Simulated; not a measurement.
Geometry relaxation, with input and output: Cu6Ru5Au9 (part 1 of 3)

Cu6Ru5Au9 (20 atoms in the cell), computed with DFT PBE, scalar-relativistic, plane waves, PAW, no spin polarisation.

The structure was built on a prototype by a generator; it need not be a known phase. It belongs to a series of runs on one base structure; here: elements placed on the fcc lattice at random, relaxed further on a centred mesh. Figures and captions count atoms from 1; the log counts them from 0 in places.

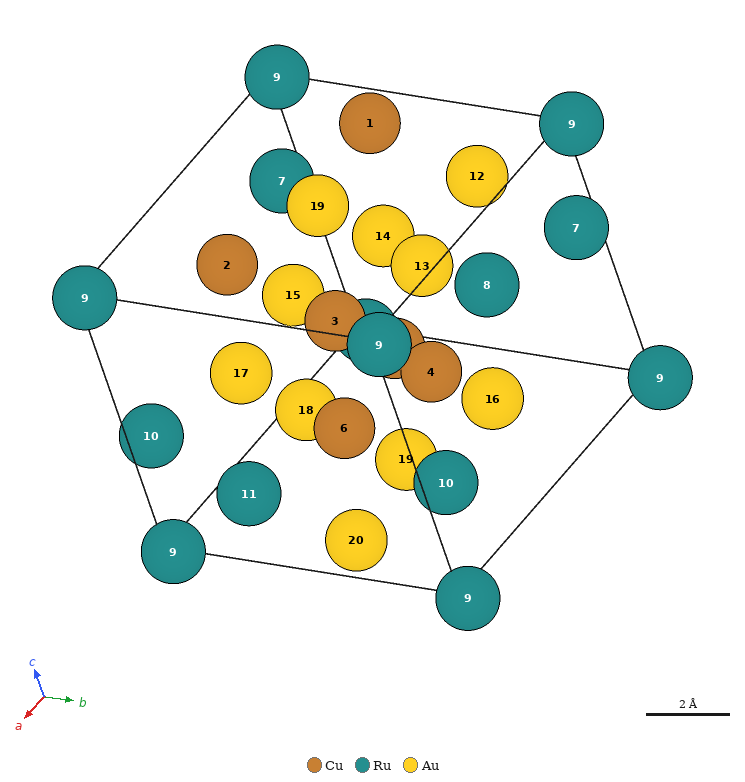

Figure 1. The starting structure (spheres-only view of the cell of the calculation, seen at an oblique angle; atoms are numbered from 1 in the order of the input). An atom can appear more than once, as a periodic image.

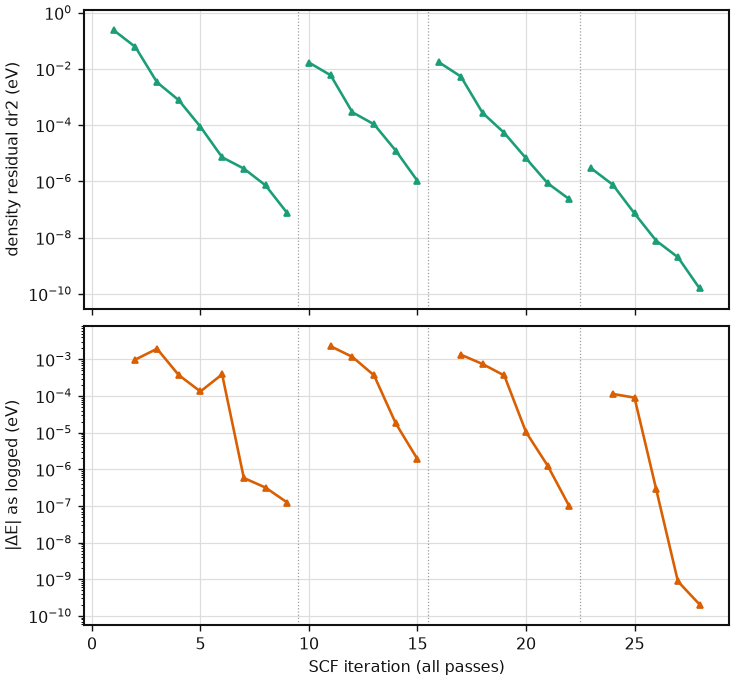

Figure 2. Convergence of the self-consistent field: density residual dr2 and size of the energy change against the SCF iteration. The dotted lines part the SCF passes of the relaxation: geometry steps, rejected trials and re-solves on a re-selected basis. The passes take 9, 6, 7 and 6 iterations.

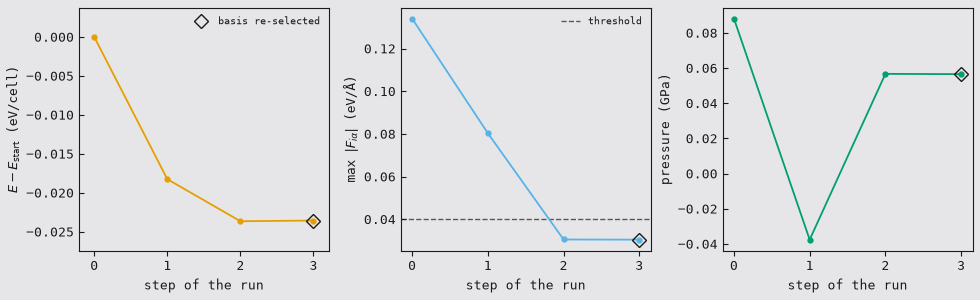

Figure 3. Progress of the relaxation, step by step (the first geometry is step 0 here and step 1 in the log).

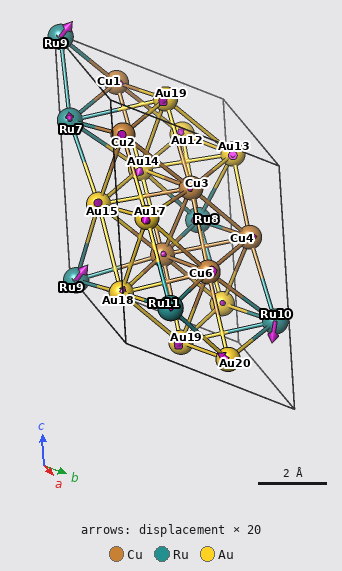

Figure 4. The starting structure with the displacements (without the part carried along by the change of the cell) as pink arrows, magnified 20 times (ball-and-stick view of the cell of the calculation, seen slightly off an axis). The largest move relative to the cell is that of Ru10, 0.039 Å. Largest moves by element: Ru 0.039 Å, Cu 0.023 Å, Au 0.020 Å. The drawn cell changes at constant volume: a 7.446 → 7.424 Å (−0.3 %), b 7.423 → 7.412 Å (−0.1 %), c 7.278 → 7.277 Å (0.0 %), α 107.9° → 107.4°, β 106.5° → 106.0°, γ 114.8° → 115.3°. Among the contacts that change: Ru9–Ru10 2.910 → 2.847 Å, Cu4–Ru9 2.671 → 2.719 Å, Ru7–Ru10 2.540 → 2.578 Å, Cu3–Ru9 2.859 → 2.893 Å. The space group stays P1 (No. 1). The energy falls by 23.6 meV per cell of the calculation in 2 geometry steps. Largest force component: 0.13 eV/Å at the start, 0.03 eV/Å at the end. The pressure goes from 0.09 to 0.06 GPa. A last SCF at the same geometry on a re-selected plane-wave basis shifts the energy by +0.1 meV per cell of the calculation. (Atoms are counted from 1 in the order of the input.)

The input and output of the run follow.

Input file:
```yaml
crystal:
  lattice:
    - [-5.9675917011, 4.0162954666, 1.922859896]
    - [5.9509245477, 3.9951027458, -1.9304759148]
    - [-1.970969959, -3.9958203037, -5.7548481895]
  atoms:
    - { symbol: Cu, position: [0.0438455622, 0.3438073158, 0.9025063707] }
    - { symbol: Cu, position: [0.5972364305, 0.1890952721, 0.7977523728] }
    - { symbol: Cu, position: [0.6563098123, 0.5641086623, 0.6967264105] }
    - { symbol: Cu, position: [0.7003676413, 0.8883170885, 0.5943892437] }
    - { symbol: Cu, position: [0.3610092811, 0.4576340128, 0.3124487562] }
    - { symbol: Cu, position: [0.7917451956, 0.5935713221, 0.3968497502] }
    - { symbol: Ru, position: [0.1147772656, 0.0234767245, 0.6778103412] }
    - { symbol: Ru, position: [0.2208216952, 0.7328243586, 0.491148721] }
    - { symbol: Ru, position: [0.0075702603, 0.0327883862, 0.9951967758] }
    - { symbol: Ru, position: [0.8636270884, 0.9595197008, 0.3125988635] }
    - { symbol: Ru, position: [0.9337617479, 0.3056596169, 0.2094708707] }
    - { symbol: Au, position: [0.091341098, 0.7084628666, 0.8021331836] }
    - { symbol: Au, position: [0.568089615, 0.8598955888, 0.8922569841] }
    - { symbol: Au, position: [0.204579939, 0.4060570474, 0.6095145672] }
    - { symbol: Au, position: [0.305572728, 0.1059423405, 0.4090571659] }
    - { symbol: Au, position: [0.4044743264, 0.7884418683, 0.2131473252] }
    - { symbol: Au, position: [0.7528322989, 0.2538612992, 0.517881055] }
    - { symbol: Au, position: [0.4617906139, 0.1601292596, 0.1024534864] }
    - { symbol: Au, position: [0.4980500946, 0.4926711825, 0.9999623274] }
    - { symbol: Au, position: [0.9358392282, 0.6355176908, 0.0887169194] }
  symmetry: { detect: false }
basis:
  ecutwfc: 420
kpoints:
  mp_grid: { grid: [4, 4, 4] }
hamiltonian:
  xc: pbe
scf:
  occupations: { method: gaussian, width: 0.1 }
  lower_state_search: "off"
output:
  forces: true
  stress: true
  eigenvalues: true
relax:
  adjacent_minimum: "off"
  f_tol: 0.04
  max_steps: 25
  cell: { stress_tol: 0.3 }
```

Launched with:
```bash
dft run input.yaml --threads 4 --pin off --max-ram 9216MiB --backend cpu --events-out ev --progress --plain --runs-dir out
```

Log:
```
Engine: dft, x86_64-unknown-linux-gnu
Pseudopotentials: kind: paw
Pseudopotential: Cu, paw, valence charge 19, recommended cutoff 420 eV (normal), Cu.paw
Pseudopotential: Ru, paw, valence charge 16, recommended cutoff 420 eV (normal), Ru.paw
Pseudopotential: Au, paw, valence charge 19, recommended cutoff 420 eV (normal), Au.paw
Functional definition: PBE
  parameter kappa = 0.804
  parameter beta = 0.06672455060314922
  exchange = pbe_x(kappa = kappa, mu = beta*pi^2/3)
  correlation = pbe_c(beta = beta)
Crystal: 20 atoms, lattice volume = 305.479 Å³
Basis set: ecut = 420 eV, 5987 PW (Γ), exchange–correlation on 100×100×100 points (8 copies of the dense FFT grid, shifted against one another)
Bands: 219, of which v1, the nominal top of the filled ones, is band 183 counted from 1 (182 counted from 0)
Symmetry: 1 space group operations
k-points: 36 of 64 (time reversal used)
Non-local potential: Cu, projectors of the file, l = 0: 3, l = 1: 2, l = 2: 3, l = 3: 1
Non-local potential: Ru, projectors of the file, l = 0: 3, l = 1: 2, l = 2: 2, l = 3: 1
Non-local potential: Au, projectors of the file, l = 0: 3, l = 1: 2, l = 2: 2, l = 3: 1
PAW form: soft (Blöchl's): semilocal exchange-correlation on the pseudo side does not see the compensation charge
PAW one-centre angular grid: Cu, 590 points (default); XC on 64 Gauss nodes
PAW one-centre angular grid: Ru, 590 points (default); XC on 64 Gauss nodes
PAW one-centre angular grid: Au, 590 points (default); XC on 64 Gauss nodes
Initial density: superposition of atomic densities (neutral atoms: chi_scale 0, normalization atom), corrected by the library's trained network
Initial wavefunctions: pseudopotential atomic-orbital guess
Functional: x = pbe(κ = 0.804, μ = 0.2195149727645171), c = pbe(β = 0.06672455060314922)
SCF iter   1: F=—  HF=-187484.172704 eV  |F-HF|=—  |Δ(HF+E_count)|=         —  Δρ=7.44e-3  dr2=2.38e-1  ethr=1.77e-3  ⟨swp⟩=5.0  Hψ=23288  notcnv=0  defer=584
preconditioner: auto → Kerker (q_TF=auto, 2.810 Å⁻¹)  [metal: Δε(μ)=0.009 eV  Ē_g=8.442 eV  σ=0.100 eV  W_gap=0.05  n_scr=118 (ndim 8)  ℏωp=30.4 eV  f_vac=0.000  D(μ)=17.23/eV (n_scr^D=166)]
SCF iter   2: F=—  HF=-187484.173689 eV  |F-HF|=—  |Δ(HF+E_count)|=   9.85e-4  Δρ=3.57e-3  dr2=6.05e-2  ethr=6.52e-5  ⟨swp⟩=1.0  Hψ=9072  notcnv=0  defer=599
SCF iter   3: F=—  HF=-187484.171738 eV  |F-HF|=—  |Δ(HF+E_count)|=   1.95e-3  Δρ=7.87e-4  dr2=3.34e-3  ethr=1.66e-5  ⟨swp⟩=1.5  Hψ=6976  notcnv=0  defer=599
SCF iter   4: F=—  HF=-187484.171365 eV  |F-HF|=—  |Δ(HF+E_count)|=   3.73e-4  Δρ=5.08e-4  dr2=7.72e-4  ethr=9.14e-7  ⟨swp⟩=2.3  Hψ=12603  notcnv=0  defer=599
SCF iter   5: F=—  HF=-187484.171232 eV  |F-HF|=—  |Δ(HF+E_count)|=   1.33e-4  Δρ=1.17e-4  dr2=8.79e-5  ethr=2.11e-7  ⟨swp⟩=2.0  Hψ=13429  notcnv=0  defer=599
SCF iter   6: F=—  HF=-187484.170842 eV  |F-HF|=—  |Δ(HF+E_count)|=   3.90e-4  Δρ=3.53e-5  dr2=7.19e-6  ethr=2.41e-8  ⟨swp⟩=2.0  Hψ=10068  notcnv=0  defer=599
SCF iter   7: F=—  HF=-187484.170842 eV  |F-HF|=—  |Δ(HF+E_count)|=   5.79e-7  Δρ=2.93e-5  dr2=2.85e-6  ethr=1.97e-9  ⟨swp⟩=2.0  Hψ=13377  notcnv=0  defer=599
SCF iter   8: F=—  HF=-187484.170841 eV  |F-HF|=—  |Δ(HF+E_count)|=   3.17e-7  Δρ=1.75e-5  dr2=7.21e-7  ethr=7.81e-10  ⟨swp⟩=2.0  Hψ=13468  notcnv=0  defer=599
SCF iter   9: F=-187484.170841 eV  HF=-187484.170841 eV  |F-HF|=9.14e-8  |Δ(HF+E_count)|=   1.24e-7  Δρ=4.52e-6  dr2=7.48e-8  ethr=2.74e-11  ⟨swp⟩=7.6  Hψ=39819  notcnv=0
SCF 1 converged in 9 iterations: F = -187484.170841 eV  dr2 = 7.48e-8
  greatest PAW one-centre occupation: 1.000 electrons in one spin orbital (limit 2), on the Au atom at site 19 (counted from 0), in its partial waves of l = 0
relax step   1: F+E_penalty+E_count = -187484.17084128 eV  Δ(F+E_penalty+E_count) = +0.000e0 eV  max|allowed force component| = 1.341e-1 eV/Å  Δτ_max = 0.0000 Å  P = +0.088 GPa  Ω = 305.479 Å³  (9 SCF iters, dr2 threshold 1.00e-7 eV, accepted)
Crystal: 20 atoms, lattice volume = 305.635 Å³
Basis set: ecut = 420 eV, 5995 PW (Γ), exchange–correlation on 100×100×100 points (8 copies of the dense FFT grid, shifted against one another)
Initial density: handed on by an earlier stage of this run
Initial wavefunctions: those handed on with the density
iter 1 solved again at ethr=4.58e-6 eV; its pass at ethr=3.10e-3 eV (dr2=1.67e-2 eV) is discarded
SCF iter   1: F=—  HF=-187484.192935 eV  |F-HF|=—  |Δ(HF+E_count)|=         —  Δρ=2.40e-3  dr2=1.68e-2  ethr=4.58e-6  ⟨swp⟩=2.0  Hψ=34856  notcnv=0
preconditioner: auto → Kerker (q_TF=auto, 2.810 Å⁻¹)  [metal: Δε(μ)=0.004 eV  Ē_g=8.442 eV  σ=0.100 eV  W_gap=0.02  n_scr=118 (ndim 8)  ℏωp=30.4 eV  f_vac=0.000  D(μ)=17.64/eV (n_scr^D=174)]
SCF iter   2: F=—  HF=-187484.190652 eV  |F-HF|=—  |Δ(HF+E_count)|=   2.28e-3  Δρ=1.32e-3  dr2=5.94e-3  ethr=4.58e-6  ⟨swp⟩=1.0  Hψ=7884  notcnv=0
SCF iter   3: F=—  HF=-187484.189478 eV  |F-HF|=—  |Δ(HF+E_count)|=   1.17e-3  Δρ=2.65e-4  dr2=2.87e-4  ethr=1.63e-6  ⟨swp⟩=2.2  Hψ=11339  notcnv=0
SCF iter   4: F=—  HF=-187484.189113 eV  |F-HF|=—  |Δ(HF+E_count)|=   3.66e-4  Δρ=1.88e-4  dr2=1.07e-4  ethr=7.85e-8  ⟨swp⟩=2.0  Hψ=14341  notcnv=0
SCF iter   5: F=—  HF=-187484.189095 eV  |F-HF|=—  |Δ(HF+E_count)|=   1.79e-5  Δρ=3.72e-5  dr2=1.24e-5  ethr=2.92e-8  ⟨swp⟩=2.0  Hψ=14181  notcnv=0
SCF iter   6: F=-187484.189092 eV  HF=-187484.189093 eV  |F-HF|=8.66e-7  |Δ(HF+E_count)|=   1.89e-6  Δρ=1.20e-5  dr2=1.04e-6  ethr=4.13e-10  ⟨swp⟩=3.2  Hψ=26944  notcnv=0
SCF 2 converged in 6 iterations: F = -187484.189092 eV  dr2 = 1.04e-6
  greatest PAW one-centre occupation: 1.000 electrons in one spin orbital (limit 2), on the Au atom at site 12 (counted from 0), in its partial waves of l = 0
relax step   2: F+E_penalty+E_count = -187484.18909223 eV  Δ(F+E_penalty+E_count) = -1.825e-2 eV  max|allowed force component| = 8.035e-2 eV/Å  Δτ_max = 0.0298 Å  P = -0.038 GPa  Ω = 305.635 Å³  energy of the carried Pulay correction = -7.242e-5 eV  (6 SCF iters, dr2 threshold 1.51e-6 eV, accepted)
Crystal: 20 atoms, lattice volume = 305.382 Å³
Basis set: ecut = 420 eV, 5985 PW (Γ), exchange–correlation on 100×100×100 points (8 copies of the dense FFT grid, shifted against one another)
iter 1 solved again at ethr=4.84e-6 eV; its pass at ethr=3.10e-3 eV (dr2=1.77e-2 eV) is discarded
SCF iter   1: F=—  HF=-187484.196953 eV  |F-HF|=—  |Δ(HF+E_count)|=         —  Δρ=1.81e-3  dr2=1.70e-2  ethr=4.84e-6  ⟨swp⟩=2.8  Hψ=31950  notcnv=0
preconditioner: auto → Kerker (q_TF=auto, 2.811 Å⁻¹)  [metal: Δε(μ)=0.003 eV  Ē_g=8.448 eV  σ=0.100 eV  W_gap=0.02  n_scr=118 (ndim 8)  ℏωp=30.4 eV  f_vac=0.000  D(μ)=17.55/eV (n_scr^D=172)]
SCF iter   2: F=—  HF=-187484.195610 eV  |F-HF|=—  |Δ(HF+E_count)|=   1.34e-3  Δρ=9.57e-4  dr2=5.34e-3  ethr=4.65e-6  ⟨swp⟩=1.0  Hψ=7884  notcnv=0
SCF iter   3: F=—  HF=-187484.194864 eV  |F-HF|=—  |Δ(HF+E_count)|=   7.46e-4  Δρ=2.05e-4  dr2=2.73e-4  ethr=1.46e-6  ⟨swp⟩=2.0  Hψ=11726  notcnv=0
SCF iter   4: F=—  HF=-187484.194501 eV  |F-HF|=—  |Δ(HF+E_count)|=   3.63e-4  Δρ=1.44e-4  dr2=5.28e-5  ethr=7.49e-8  ⟨swp⟩=2.0  Hψ=14065  notcnv=0
SCF iter   5: F=—  HF=-187484.194491 eV  |F-HF|=—  |Δ(HF+E_count)|=   1.04e-5  Δρ=3.55e-5  dr2=6.63e-6  ethr=1.45e-8  ⟨swp⟩=2.0  Hψ=14178  notcnv=0
SCF iter   6: F=—  HF=-187484.194489 eV  |F-HF|=—  |Δ(HF+E_count)|=   1.25e-6  Δρ=1.19e-5  dr2=8.57e-7  ethr=1.82e-9  ⟨swp⟩=2.9  Hψ=14378  notcnv=0
SCF iter   7: F=-187484.194489 eV  HF=-187484.194489 eV  |F-HF|=2.59e-7  |Δ(HF+E_count)|=   9.70e-8  Δρ=8.36e-6  dr2=2.31e-7  ethr=1.11e-10  ⟨swp⟩=4.5  Hψ=23431  notcnv=0
SCF 3 converged in 7 iterations: F = -187484.194489 eV  dr2 = 2.31e-7
relax step   3: F+E_penalty+E_count = -187484.19448892 eV  Δ(F+E_penalty+E_count) = -5.397e-3 eV  max|allowed force component| = 3.055e-2 eV/Å  Δτ_max = 0.0151 Å  P = +0.057 GPa  Ω = 305.382 Å³  energy of the carried Pulay correction = +4.529e-5 eV  (7 SCF iters, dr2 threshold 4.04e-7 eV, accepted)
Initial wavefunctions: pseudopotential atomic-orbital guess (no wavefunctions were taken with the density)
iter 1 solved again at ethr=2.35e-8 eV; its pass at ethr=3.10e-3 eV (dr2=8.57e-5 eV) is discarded
```

Time and hardware: the PBE cell relaxation behind this (20 atoms in its input) needed 1.7 min of wall time on 4 threads of AMD EPYC 9R45 (Zen 5), with a peak memory of 2.7 GiB. The host was shared, and the program was a development build.
